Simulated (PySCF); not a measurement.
Excited-state calculation of C$_{6}$H$_{4}$F$_{4}$

System: C$_{6}$H$_{4}$F$_{4}$.
Method: TDDFT PBE0/def2-SVPD, vertical, gas phase, core orbitals frozen in the response (PySCF 2.14.0).

The geometry comes from this level: GFN2-xTB.

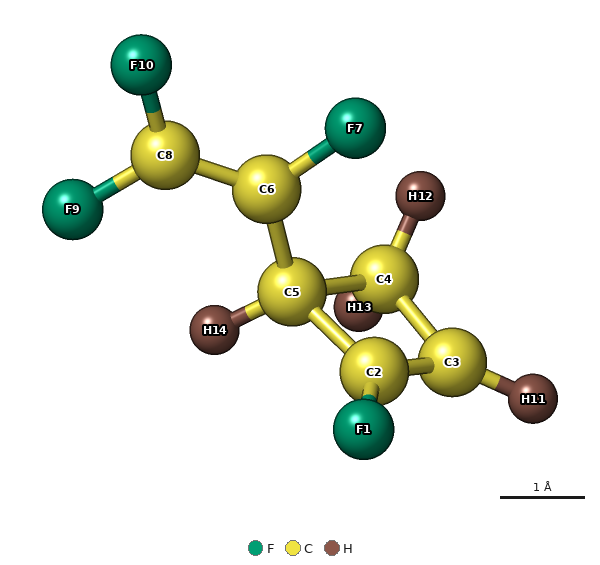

Fig. 1: The structure (ball-and-stick view, seen at a tilt; atoms are numbered from 1 in the order of the input).

## The input
```
{"job": {"kind": "uv", "xc": "PBE0", "basis": "def2-SVPD", "nstates": 6, "ntriplets": 2}, "charge": 0, "multiplicity": 1}
F     -1.144615     2.311806     0.149061
C     -1.129779     1.018044    -0.160994
C     -2.052259     0.086788    -0.352229
C     -1.019174    -0.976832    -0.639472
C      0.063247     0.131785    -0.431210
C      0.990208    -0.073929     0.716231
F      0.425207    -0.511215     1.857189
C      2.298234     0.157867     0.702437
F      2.944013     0.584139    -0.377373
F      3.132299    -0.007187     1.715467
H     -3.122735     0.061990    -0.326312
H     -0.976474    -1.780439     0.092352
H     -1.043466    -1.393166    -1.643976
H      0.634615     0.389878    -1.323338
```

The first line tells a small driver script what to run in PySCF; the rest is the geometry in Å.

Launched with:
```bash
OMP_NUM_THREADS=1 python <driver script> task.json out
```

## Output
```
coarse grid: 13344 points
cycle   1  E = -629.0414562769  dE =  1.756e+00  |g| = 7.683e-01  |ddm| = 6.529e+00
cycle   2  E = -628.9153544701  dE =  1.261e-01  |g| = 1.143e+00  |ddm| = 2.336e+00
cycle   3  E = -629.1481071507  dE = -2.328e-01  |g| = 9.666e-02  |ddm| = 1.518e+00
cycle   4  E = -629.1494292916  dE = -1.322e-03  |g| = 5.465e-02  |ddm| = 2.368e-01
cycle   5  E = -629.1499750795  dE = -5.458e-04  |g| = 1.148e-02  |ddm| = 8.873e-02
cycle   6  E = -629.1499949873  dE = -1.991e-05  |g| = 5.443e-03  |ddm| = 2.735e-02
cycle   7  E = -629.1500020097  dE = -7.022e-06  |g| = 9.264e-04  |ddm| = 1.120e-02
final grid: 135152 points
cycle   8  E = -629.2354513355  dE = -3.987e-05  |g| = 7.922e-03  |ddm| = 1.855e-01
cycle   9  E = -629.2354376143  dE =  1.372e-05  |g| = 1.184e-02  |ddm| = 3.244e-02
cycle  10  E = -629.2354647143  dE = -2.710e-05  |g| = 1.038e-03  |ddm| = 1.891e-02
cycle  11  E = -629.2354649273  dE = -2.130e-07  |g| = 2.564e-04  |ddm| = 1.982e-03
cycle  12  E = -629.2354649383  dE = -1.108e-08  |g| = 1.178e-04  |ddm| = 6.104e-04
cycle  13  E = -629.2354649412  dE = -2.885e-09  |g| = 3.057e-05  |ddm| = 2.252e-04
cycle  14  E = -629.2354649414  dE = -2.092e-10  |g| = 8.993e-06  |ddm| = 9.589e-05
```

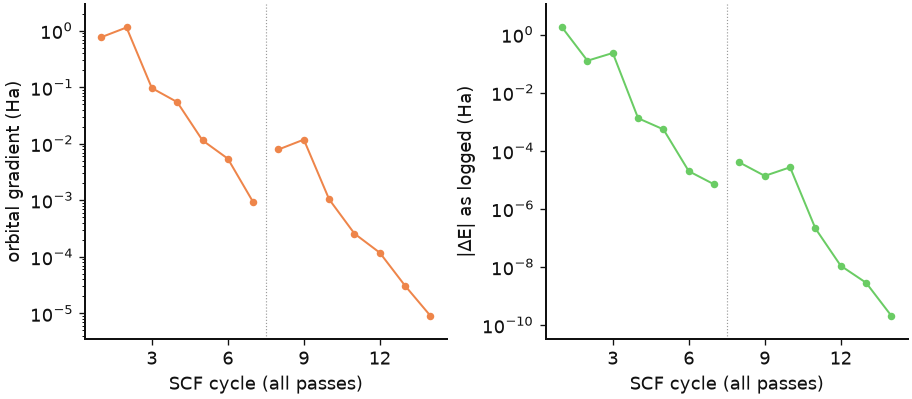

Fig. 2: Convergence of the self-consistent field: orbital gradient and size of the energy change against the SCF cycle. The dotted line marks the change from a coarse to the final integration grid. The first 7 cycles use a coarse grid, the final grid takes over at cycle 8, and the field converges after 14 cycles in all.

```
converged SCF energy = -629.2354649414

Static polarisability (au): isotropic 71.170, principal 57.359 62.839 93.311

Singlet excitations
state   eV       nm        f      main configurations
  1   6.2732    197.6   0.01227   H->L 0.64, H->L+1 0.25
  2   6.7072    184.9   0.06882   H->L+1 0.30, H-1->L+1 0.25, H->L 0.14
  3   6.8211    181.8   0.00030   H->L+2 0.42, H-1->L 0.38
  4   6.9623    178.1   0.05730   H-1->L+1 0.53, H-1->L 0.16, H-1->L+2 0.15
  5   7.1600    173.2   0.01187   H->L+3 0.39, H->L+5 0.23
  6   7.4243    167.0   0.02655   H->L+4 0.28, H->L+2 0.17, H-1->L 0.16

Triplet excitations (Tamm-Dancoff, eV): 4.4472 4.4837
```

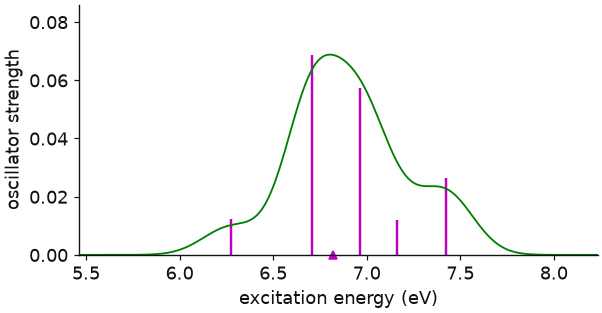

Fig. 3: Computed excitations as sticks (degenerate states added up, dark ones marked on the axis), with a Gaussian envelope of 0.35 eV full width at half maximum, scaled to the tallest. Of the 6 states the lowest lies at 6.27 eV (f = 0.012); the strongest line is at 6.71 eV, or 185 nm (f = 0.069).

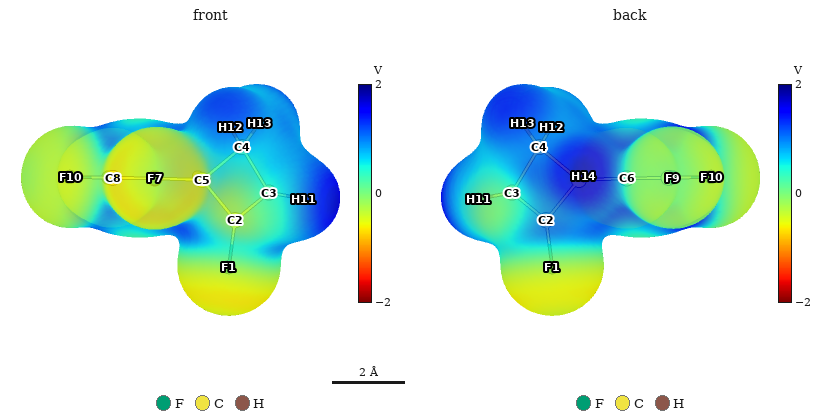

Fig. 4: The electrostatic potential painted on the density surface at 0.004 e/bohr³, seen at a tilt and from behind; red is negative and blue positive. Its dipole moment is 2.49 D.

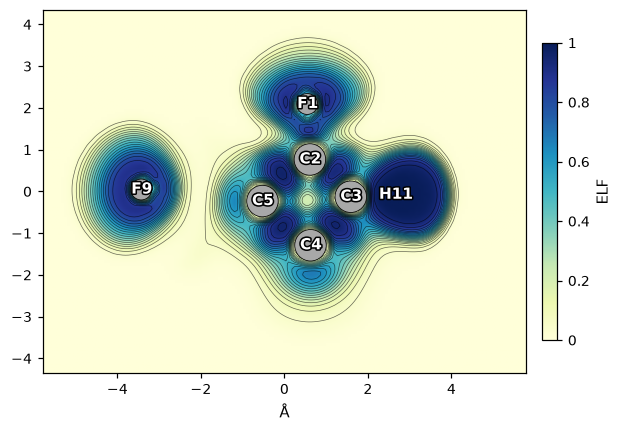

Fig. 5: Electron localisation function on the plane of atoms C2, C3 and C4. Grey discs, where drawn, cover atomic cores. Atoms in the plane: F, C and H. C–F (1.33 Å): the ELF peaks at about 0.85 between the atoms, which marks a shared but strongly polarised pair. C–C (1.32 Å): the ELF peaks at about 0.90 between the atoms (a double or triple bond). C–C (1.51 Å): the ELF peaks at about 0.95 between the atoms, as expected for localised, shared-pair bonding.

## Summary

- outcome: converged
- total energy: −629.235465 hartree
- HOMO: −7.48 eV
- LUMO: −0.04 eV
- dipole moment: 2.49 D
- mean polarisability: 71.17 a.u.
- lowest singlet excitation: 6.27 eV
- hardware: 1 CPU thread, shared host
- wall time: 55 s
- peak memory: 1 GiB

Hardware: one thread of Arm Neoverse V2. The machine was shared with other jobs.
